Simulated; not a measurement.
Run report: TaN, single-point calculation

System: TaN (P4/nmm, 4 atoms in the cell).
Method: DFT r2SCAN, scalar-relativistic, plane waves, PAW, spin-polarised.

The structure was made by swapping elements on the sites of another compound; it need not be a known phase. It belongs to a series of runs on one base structure; here: FeS type (P4/nmm, No. 129). Figures and captions count atoms from 1; the log counts them from 0 in places.

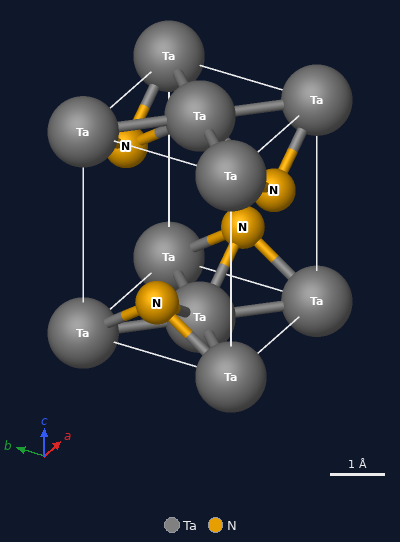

*The input geometry (ball-and-stick view of the cell of the calculation, seen at an oblique angle).*

Key numbers:

| quantity | value |
| --- | --- |
| outcome | converged |
| space group (tolerance 0.01 Å) | P4/nmm (129) |
| electrons treated | 36 |
| free energy | −20648.6978 eV |
| Fermi energy | 18.438 eV |
| gap on the k-point mesh | none (metallic) |
| net moment of the cell | 0.00 μB |
| integrated absolute moment | 0.00 μB |
| pressure | 162.06 GPa |
| largest force (length of the vector) | 4.990 eV/Å |
| hardware | 1 thread of Arm Neoverse N1, 60 GiB of memory available, shared host |
| wall time | 37 s |
| peak memory | 0.41 GiB |

Remarks:

The electronic state found may not be the lowest one. The program warns: some starting moments were not kept; the state was not tested for a lower one. Spin–orbit coupling is left out, which matters for Ta.

Input:
```yaml
crystal:
  lattice:
    - [3.1688821365, 0.0, 0.0]
    - [0.0, 3.1688821365, 0.0]
    - [0.0, 0.0, 4.3414591034]
  atoms:
    - { symbol: Ta, position: [0.0, 0.0, 0.0], spin: 1.0 }
    - { symbol: Ta, position: [0.5, 0.5, 0.0], spin: 1.0 }
    - { symbol: "N", position: [0.0, 0.5, 0.2602] }
    - { symbol: "N", position: [0.5, 0.0, 0.7398] }
basis:
  ecutwfc: 500
kpoints:
  mp_grid: { grid: [6, 6, 4] }
hamiltonian:
  xc: r2scan
scf:
  occupations: { method: gaussian, width: 0.1 }
  lower_state_search: "off"
output:
  forces: true
  stress: true
  eigenvalues: true
  populations: true
magnetization:
  spin_polarized: true
```

Run as:
```bash
dft run input.yaml --threads 1 --pin off --max-ram 2560MiB --backend cpu --events-out ev --progress --plain --runs-dir out
```

The program's output:
```
Engine: dft, aarch64-unknown-linux-gnu
Pseudopotentials: kind: paw
Pseudopotential: Ta, paw, valence charge 13, recommended cutoff 500 eV (meta_gga), Ta.paw
Pseudopotential: N, paw, valence charge 5, recommended cutoff 500 eV (meta_gga), N.paw
Functional definition: r2SCAN
  parameter k0 = 0.174
  parameter k1 = 0.065
  parameter a1 = 4.9479
  exchange = r2scan_x(k0 = k0, k1 = k1, a1 = a1)
  correlation = r2scan_c
Crystal: 4 atoms, lattice volume = 43.596 Å³
Basis set: ecut = 500 eV, 1083 PW (Γ), exchange–correlation on 96×96×128 points (64 copies of the dense FFT grid, shifted against one another)
Bands: 23, of which v1, the nominal top of the filled ones, is band 18 counted from 1 (17 counted from 0)
Symmetry: 16 space group operations
Space group: P4/nmm (ITA 129), of the structure as read, at distance tolerance 3.5e-5 Å
Magnetic group: BNS 129.411 (UNI 1071), of the structure as read, at distance tolerance 3.5e-5 Å
k-points: 30 of 144
Non-local potential: Ta, projectors of the file, l = 0: 3, l = 1: 2, l = 2: 2, l = 3: 1
Non-local potential: N, projectors of the file, l = 0: 2, l = 1: 2, l = 2: 1
PAW form: soft (Blöchl's): semilocal exchange-correlation on the pseudo side does not see the compensation charge
PAW frozen core: Ta, regenerated for the run's functional (the file was generated under x = pbe(κ = 0.804, μ = 0.2195149727645171), c = pbe(β = 0.06672455060314922))
PAW frozen core: N, regenerated for the run's functional (the file was generated under x = pbe(κ = 0.804, μ = 0.2195149727645171), c = pbe(β = 0.06672455060314922))
PAW one-centre angular grid: Ta, 590 points (default); XC on 160 Gauss nodes
PAW one-centre angular grid: N, 302 points (default); XC on 160 Gauss nodes
Initial density: superposition of atomic densities (chi_scale 0.1, normalization cell, long waves kept (reshape's long-wave potential 0.02 eV rms))
Starting moments: Σ|m| = 2 μB on 2 of 4 sites
Initial wavefunctions: pseudopotential atomic-orbital guess
Functional: x = r2scan, c = r2scan; τ floored in thin density (d = 2e-4 eV/Å³)
SCF iter   1: F=-20643.351587 eV  HF=-20651.113750 eV  |F-HF|=7.76e0  |Δ(HF+E_count)|=         —  Δρ=7.91e-2 (↑4.83e-2 ↓7.91e-2)  dr2=1.10e1  dr2_τ=3.49e-1  dr2_m=6.40e-1  M=0.200 μB ∫|m|=0.315 μB  β_m=0.30  ethr=3.10e-3  ⟨swp⟩=7.1  Hψ=7598  notcnv=0
preconditioner: auto → Kerker (q_TF=auto, 2.643 Å⁻¹)  [metal: Δε(μ)=0.010 eV  Ē_g=10.964 eV  σ=0.100 eV  W_gap=0.06  n_scr=14 (ndim 8)  ℏωp=25.2 eV  f_vac=0.000  D(μ)=1.70/eV (n_scr^D=14)]
spin=Collinear: Kerker preconditioning applied to the charge; magnetization (m = ρ↑ − ρ↓) channel mixes plain (no charge-response kernel on spin).
SCF iter   2: F=-20645.620788 eV  HF=-20650.140873 eV  |F-HF|=4.52e0  |Δ(HF+E_count)|=   9.73e-1  Δρ=5.78e-2 (↑3.72e-2 ↓5.78e-2)  dr2=6.79e0  dr2_τ=1.27e-2  dr2_m=3.19e-1  M=0.173 μB ∫|m|=0.287 μB  β_m=0.30  ethr=3.10e-3  ⟨swp⟩=2.7  Hψ=2711  notcnv=0  defer=45  κ⁻¹=1.0e0(r=1)
SCF iter   3: F=-20648.461290 eV  HF=-20648.445834 eV  |F-HF|=1.55e-2  |Δ(HF+E_count)|=    1.70e0  Δρ=2.63e-2 (↑2.32e-2 ↓2.63e-2)  dr2=7.30e-1  dr2_τ=2.21e-2  dr2_m=1.62e-1  M=0.143 μB ∫|m|=0.260 μB  β_m=0.30  ethr=3.10e-3  ⟨swp⟩=3.9  Hψ=3798  notcnv=0  defer=45  κ⁻¹=1.5e-2(r=2)
SCF iter   4: F=-20648.670532 eV  HF=-20648.492816 eV  |F-HF|=1.78e-1  |Δ(HF+E_count)|=   4.70e-2  Δρ=2.09e-2 (↑2.09e-2 ↓1.86e-2)  dr2=2.04e-1  dr2_τ=5.00e-3  dr2_m=8.73e-2  M=0.118 μB ∫|m|=0.208 μB  β_m=0.30  ethr=2.03e-3  ⟨swp⟩=2.3  Hψ=2757  notcnv=0  defer=57  κ⁻¹=2.2e-3(r=3)
SCF iter   5: F=-20648.678858 eV  HF=-20648.653555 eV  |F-HF|=2.53e-2  |Δ(HF+E_count)|=   1.61e-1  Δρ=1.24e-2 (↑1.07e-2 ↓1.24e-2)  dr2=2.89e-2  dr2_τ=1.27e-3  dr2_m=4.71e-2  M=0.091 μB ∫|m|=0.168 μB  β_m=0.30  ethr=5.68e-4  ⟨swp⟩=2.0  Hψ=2272  notcnv=0  defer=57  κ⁻¹=6.4e-5(r=4)
SCF iter   6: F=-20648.693888 eV  HF=-20648.672469 eV  |F-HF|=2.14e-2  |Δ(HF+E_count)|=   1.89e-2  Δρ=8.45e-3 (↑8.25e-3 ↓8.45e-3)  dr2=3.41e-3  dr2_τ=4.85e-4  dr2_m=2.59e-2  M=0.071 μB ∫|m|=0.135 μB  β_m=0.30  ethr=8.03e-5  ⟨swp⟩=2.0  Hψ=2135  notcnv=0  defer=57  κ⁻¹=2.8e-5(r=5)
SCF iter   7: F=-20648.693051 eV  HF=-20648.686482 eV  |F-HF|=6.57e-3  |Δ(HF+E_count)|=   1.40e-2  Δρ=6.73e-3 (↑6.73e-3 ↓5.61e-3)  dr2=4.38e-3  dr2_τ=2.07e-4  dr2_m=1.42e-2  M=0.057 μB ∫|m|=0.110 μB  β_m=0.36  ethr=9.48e-6  ⟨swp⟩=2.7  Hψ=2771  notcnv=0  defer=57
Mixer restart at iter 7: flushing history
spin-set hold released at iteration 7 (site moments contracting): the magnetisation degrees of freedom join the quasi-Newton model from the next iteration; the mixer history was flushed
SCF iter   8: F=-20648.695885 eV  HF=-20648.691843 eV  |F-HF|=4.04e-3  |Δ(HF+E_count)|=   5.36e-3  Δρ=4.51e-3 (↑4.51e-3 ↓3.86e-3)  dr2=1.20e-3  dr2_τ=8.87e-5  dr2_m=6.71e-3  M=0.043 μB ∫|m|=0.087 μB  β_m=0.43  ethr=9.48e-6  ⟨swp⟩=1.5  Hψ=1854  notcnv=0  defer=57  κ⁻¹=1.0e0(r=1)
SCF iter   9: F=-20648.697518 eV  HF=-20648.697176 eV  |F-HF|=3.42e-4  |Δ(HF+E_count)|=   5.33e-3  Δρ=1.16e-3 (↑9.07e-4 ↓1.16e-3)  dr2=1.82e-4  dr2_τ=7.84e-6  dr2_m=3.93e-4  M=0.016 μB ∫|m|=0.038 μB  β_m=0.51  ethr=3.33e-6  ⟨swp⟩=3.1  Hψ=2910  notcnv=0  defer=57  κ⁻¹=2.2e-2(r=2)
SCF iter  10: F=-20648.697742 eV  HF=-20648.697649 eV  |F-HF|=9.31e-5  |Δ(HF+E_count)|=   4.73e-4  Δρ=5.11e-4 (↑3.42e-4 ↓5.11e-4)  dr2=6.36e-5  dr2_τ=1.30e-6  dr2_m=6.31e-5  M=0.007 μB ∫|m|=0.019 μB  β_m=0.30  ethr=5.06e-7  ⟨swp⟩=2.4  Hψ=2617  notcnv=0  defer=57  κ⁻¹=8.6e-3(r=3)
SCF iter  11: F=-20648.697816 eV  HF=-20648.697786 eV  |F-HF|=2.94e-5  |Δ(HF+E_count)|=   1.37e-4  Δρ=2.10e-4 (↑2.10e-4 ↓1.96e-4)  dr2=1.74e-5  dr2_τ=3.47e-7  dr2_m=1.34e-5  M=0.002 μB ∫|m|=0.008 μB  β_m=0.30  ethr=1.77e-7  ⟨swp⟩=2.5  Hψ=2636  notcnv=0  defer=57  κ⁻¹=1.8e-4(r=4)
SCF iter  12: F=-20648.697832 eV  HF=-20648.697831 eV  |F-HF|=1.28e-6  |Δ(HF+E_count)|=   4.41e-5  Δρ=3.00e-5 (↑3.00e-5 ↓2.42e-5)  dr2=7.46e-7  dr2_τ=6.75e-8  dr2_m=1.76e-7  M=-0.000 μB ∫|m|=0.000 μB  β_m=0.85  ethr=4.82e-8  ⟨swp⟩=3.3  Hψ=3046  notcnv=0  defer=57  κ⁻¹=2.0e-5(r=5)
SCF iter  13: F=-20648.697832 eV  HF=-20648.697831 eV  |F-HF|=1.18e-6  |Δ(HF+E_count)|=   2.88e-7  Δρ=1.72e-5 (↑1.72e-5 ↓1.41e-5)  dr2=2.68e-7  dr2_τ=2.75e-9  dr2_m=3.92e-8  M=-0.000 μB ∫|m|=0.001 μB  β_m=1.20  ethr=2.07e-9  ⟨swp⟩=2.0  Hψ=1945  notcnv=0  defer=57  κ⁻¹=2.0e-5(r=6)
SCF iter  14: F=-20648.697832 eV  HF=-20648.697832 eV  |F-HF|=5.74e-7  |Δ(HF+E_count)|=   7.32e-7  Δρ=8.72e-6 (↑8.72e-6 ↓8.00e-6)  dr2=9.59e-8  dr2_τ=1.51e-9  dr2_m=3.37e-9  M=-0.000 μB ∫|m|=0.000 μB  β_m=0.54  ethr=2.78e-10  ⟨swp⟩=10.7  Hψ=7359  notcnv=0  κ⁻¹=3.7e-6(r=7)
iter 15 did not close the SCF: its close was put off for a magnetic moment that had not settled (scf_convergence_deferred on its scf_iter line)
SCF iter  15: F=-20648.697832 eV  HF=-20648.697832 eV  |F-HF|=1.42e-7  |Δ(HF+E_count)|=   4.87e-7  Δρ=5.72e-6 (↑5.72e-6 ↓4.98e-6)  dr2=2.30e-8  dr2_τ=3.91e-10  dr2_m=4.46e-9  M=0.000 μB ∫|m|=0.000 μB  β_m=0.45  ethr=2.66e-10  ⟨swp⟩=5.2  Hψ=5208  notcnv=0  κ⁻¹=3.0e-7(r=8)
iter 16 did not close the SCF: its close was put off for a magnetic moment that had not settled (scf_convergence_deferred on its scf_iter line)
SCF iter  16: F=-20648.697832 eV  HF=-20648.697832 eV  |F-HF|=9.25e-9  |Δ(HF+E_count)|=   1.47e-7  Δρ=2.04e-6 (↑1.97e-6 ↓2.04e-6)  dr2=3.35e-9  dr2_τ=4.53e-11  dr2_m=7.64e-10  M=0.000 μB ∫|m|=0.000 μB  β_m=0.95  ethr=6.39e-11  ⟨swp⟩=2.4  Hψ=5490  notcnv=0  κ⁻¹=4.3e-8(r=8)
iter 17 did not close the SCF: its close was put off for a magnetic moment that had not settled (scf_convergence_deferred on its scf_iter line)
SCF iter  17: F=-20648.697832 eV  HF=-20648.697832 eV  |F-HF|=7.87e-9  |Δ(HF+E_count)|=   1.78e-9  Δρ=9.90e-7 (↑9.90e-7 ↓9.14e-7)  dr2=9.08e-10  dr2_τ=1.79e-11  dr2_m=1.64e-10  M=0.000 μB ∫|m|=0.000 μB  β_m=0.34  ethr=9.30e-12  ⟨swp⟩=2.0  Hψ=4187  notcnv=0  κ⁻¹=8.1e-7(r=8)
iter 18 did not close the SCF: its close was put off for a magnetic moment that had not settled (scf_convergence_deferred on its scf_iter line)
SCF iter  18: F=-20648.697832 eV  HF=-20648.697832 eV  |F-HF|=4.15e-9  |Δ(HF+E_count)|=   4.19e-9  Δρ=5.91e-7 (↑5.91e-7 ↓5.53e-7)  dr2=2.60e-10  dr2_τ=5.36e-12  dr2_m=6.89e-11  M=-0.000 μB ∫|m|=0.000 μB  β_m=0.40  ethr=2.52e-12  ⟨swp⟩=1.2  Hψ=3975  notcnv=0  κ⁻¹=3.6e-7(r=8)
SCF iter  19: F=-20648.697832 eV  HF=-20648.697832 eV  |F-HF|=1.38e-10  |Δ(HF+E_count)|=   4.47e-9  Δρ=2.74e-7 (↑2.67e-7 ↓2.74e-7)  dr2=6.61e-11  dr2_τ=7.43e-13  dr2_m=1.58e-11  M=-0.000 μB ∫|m|=0.000 μB  ethr=1.00e-12  ⟨swp⟩=1.0  Hψ=4484  notcnv=0
WARN: the starting moments were not kept: the SCF closed with an absolute magnetisation of 5.5e-6 μB, where they sum to 2 μB in size (2 sites). That is at most 0.1 of that sum. Measured as dr2_m measures the in/out step, that magnetisation stands 3.7e-12 eV from none, at or under the dr2_threshold of 1.0e-7 eV: it is no larger than a step whose dr2_m would equal this threshold. The system may hold no moment; this SCF shows only that its start led to no more than that. To try another start: raise the starting moments (crystal.atoms[].spin, magnetization.per_species, magnetization.initial_magnetization, or on a non-collinear deck that types none of these the spinor_matrix: blocks that start its atoms; where the total moment is fixed, keep their sum and leave initial_magnetization as it is; typed ones take the place of any that the run laid by itself, positive ones on a crystal's lanthanoids without a Hubbard term where scf.initial_density.shell_occupations: [] is typed) or, if the notice of its spin-set hold's release reads "site moments contracting" or "site moments show no strong build", lengthen the hold (scf.mixing.spin_hold: { on: { confirm: 4 } }). Each may lead to a state that holds a moment. A second SCF, from the converged charge density, with the starting moments and any scf.initial_density.shell_occupations laid on it anew, would have followed, and was not run: the deck does not ask for one (magnetization.retry_lost_moments is false, the default). To let it run, set magnetization.retry_lost_moments: true and run the deck again, where that key's refused combinations let it; where memory then withholds it, that run's warning says so.
SCF 1 converged in 19 iterations: F = -20648.697832 eV  dr2 = 6.61e-11
  greatest PAW one-centre occupation: 0.998 electrons in one spin orbital (limit 2), on the Ta atom at site 1 (counted from 0), in its partial waves of l = 0
```

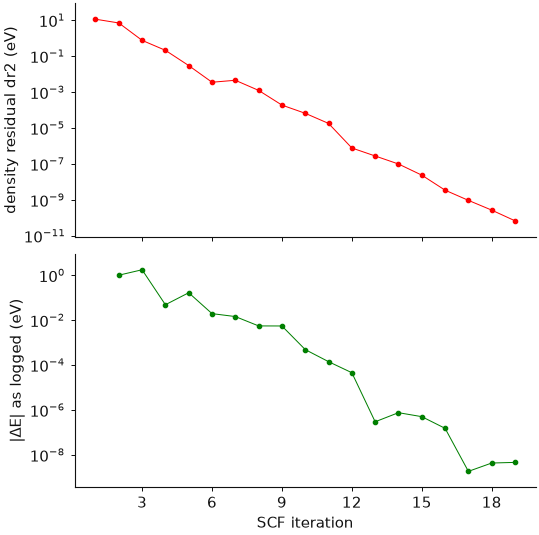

*Convergence of the self-consistent field: density residual dr2 and size of the energy change against the SCF iteration.*

The residual falls almost steadily, with no more than small rises.

```
this state was not tested for a lower state beside it, because the mixer in use, unlike msr1, does not test its closes by its own steps (another_mixer; see scf.mixing.algorithm and scf.lower_state_search)
SCF converged after 19 iterations
Magnetization: -0.0000 μB (18.0000 up, 18.0000 down)
Absolute magnetization: 0.0000 μB (∫|ρ↑−ρ↓|, with the PAW one-centre terms)
Spin contamination: 0.0000 ħ² per cell (⟨S²⟩ above its minimum at these occupations)
Per-site moments (μB) at R_I (Å): [(3.715140572501267e-7, 0.8026869850387925), (3.715140571881375e-7, 0.8026869850387925), (-8.301509793228601e-7, 0.8026869850387925), (-8.301509793958182e-7, 0.8026869850387925)]
Free energy (F): -20648.697832 eV
Harris-Foulkes:  -20648.697832 eV  (|F-HF|=1.38e-10)
Internal energy: -20648.692528 eV  (E = F + TS)
E sigma→0 (E₀):  -20648.695180 eV
Entropy (-TS):   -0.005304 eV (-1.326 meV/atom)
Fermi energy:    18.437573 eV
--- Per-component energies (eV) ---
  E_band       = -185.227788
  E_kinetic    = 1057.352360
  E_local      = -2322.098797  (includes V_loc(G=0)·N_el)
  E_nonlocal   = 139.657742
  E_hartree    = 917.902633
  E_xc         = -542.826408
  E_vxc        = -634.476670  (∫ρ·V_xc dr)
  E_paw        = -17116.483494  (= ΣΔE_a)
  E_vpaw       = -295.261243  (= ΣTr[D̂ρ^β])
  E_aug_tail   = 0.000200  (compensation charges beyond the density's cutoff)
  E_vtau       = 33.793150  (kinetic-family band-sum trace: ∫τ·v_τ [+ j·A + Jᵃ·Aᵃ] dr)
  E_ewald      = -2780.625073
  E_core_change = -1.571690  (= ΣΔE_core)
  E_smearing   = -0.005304  (= −TS)
  E_closure    = 0.000000  (closes the sum)
  Σ components = -20648.697832   (vs F -20648.697832, Δ=0.00e0)
--- Forces (eV/Å), atoms counted from 1 ---
  atom   1  Ta     0.00000000     0.00000000     0.00000000
  atom   2  Ta     0.00000000     0.00000000    -0.00000000
  atom   3  N      0.00000000     0.00000000     4.98955941
  atom   4  N      0.00000000     0.00000000    -4.98955941
  max |Σ_I F_I| component: 0.00e0 eV/Å
--- Stress (GPa, compression-positive) ---
      218.554795       0.000000       0.000000
        0.000000     218.554795       0.000000
        0.000000       0.000000      49.070870
  P = ⅓ Tr σ = 162.0602 GPa (1620.602 kbar)
--- Band table (eV; the first three rows and the last of 60) ---
  k-point 0 ↑: bands = ["-51.7213", "-50.0443", "-19.8428", "-19.8428", "-18.1350", "-16.0330", "-14.9149", "-14.9149", "0.5811", "1.2198", "10.0960", "10.8876", "10.8876", "11.0734", "12.0454", "14.9965", "14.9965", "19.3344", "20.6741", "22.0267", "22.4068", "26.0680", "26.0680"]
  k-point 1 ↑: bands = ["-51.7213", "-50.0443", "-19.8424", "-19.8424", "-18.1444", "-16.0350", "-14.9148", "-14.9148", "0.7622", "1.1991", "9.4824", "10.7242", "10.7242", "11.3494", "12.0487", "15.2294", "15.2294", "19.8105", "20.7588", "22.0344", "22.8723", "25.8911", "25.8911"]
  k-point 2 ↑: bands = ["-51.7212", "-50.0442", "-19.8419", "-19.8419", "-18.1539", "-16.0370", "-14.9147", "-14.9147", "1.0439", "1.0859", "9.0132", "10.5762", "10.5762", "11.4823", "12.0519", "15.4451", "15.4451", "20.1629", "21.2331", "21.8012", "23.4542", "26.0055", "26.0055"]
  k-point 29 ↓: bands = ["-50.8636", "-50.8636", "-21.1521", "-21.1521", "-16.9684", "-16.9684", "-14.2263", "-14.2263", "2.0274", "2.0274", "11.5332", "11.5332", "13.9483", "13.9483", "15.4317", "15.4317", "16.5779", "16.5779", "17.2435", "17.2435", "21.8108", "21.8108", "26.3660"]
--- Löwdin populations: 4 sites ---
  site symbol       q [e]    m [muB]
     0     Ta     12.3348     0.0000
     1     Ta     12.3348     0.0000
     2      N      5.5660    -0.0000
     3      N      5.5660    -0.0000
  spilling = 0.005511 (of n_electrons = 36.000000)
```

File populations.tsv:
```
# site	symbol	l	j	q_up	q_dn
# orbitals = lowdin
# n_electrons = 36.000000
# spilling = 0.005511
0	Ta	0_5S	-	0.936230	0.936230
0	Ta	0_6S	-	0.239514	0.239514
0	Ta	1_5P	-	2.949063	2.949063
0	Ta	2_5D	-	2.042592	2.042592
1	Ta	0_5S	-	0.936230	0.936230
1	Ta	0_6S	-	0.239514	0.239514
1	Ta	1_5P	-	2.949063	2.949063
1	Ta	2_5D	-	2.042592	2.042592
2	N	0_2S	-	0.756428	0.756428
2	N	1_2P	-	2.026571	2.026572
3	N	0_2S	-	0.756428	0.756428
3	N	1_2P	-	2.026571	2.026572
```

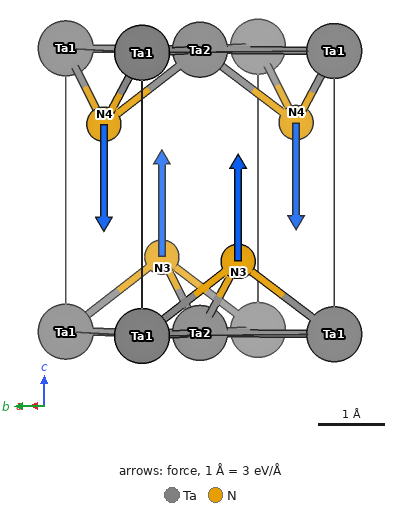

*Forces on the atoms as blue arrows (ball-and-stick view of the cell of the calculation, seen at an oblique angle; atoms are numbered from 1 in the order of the input).*

The largest act on N3, N4 (4.99 eV/Å). The geometry is not a stationary point of this energy.

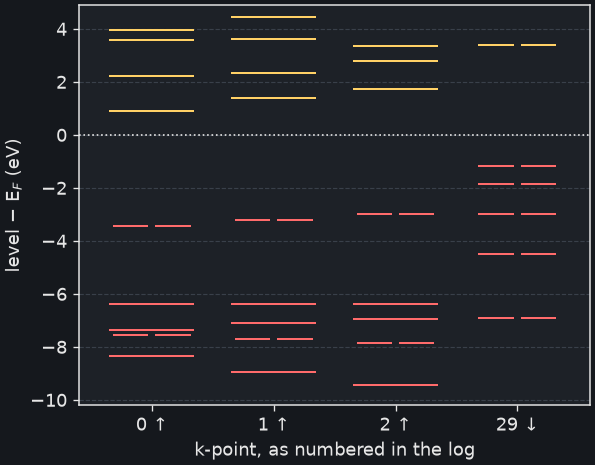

*Kohn–Sham levels near the Fermi level (dotted) at the few k-points that the log prints; levels within 0.02 eV of each other stand side by side.*

The system is metallic on the full mesh.
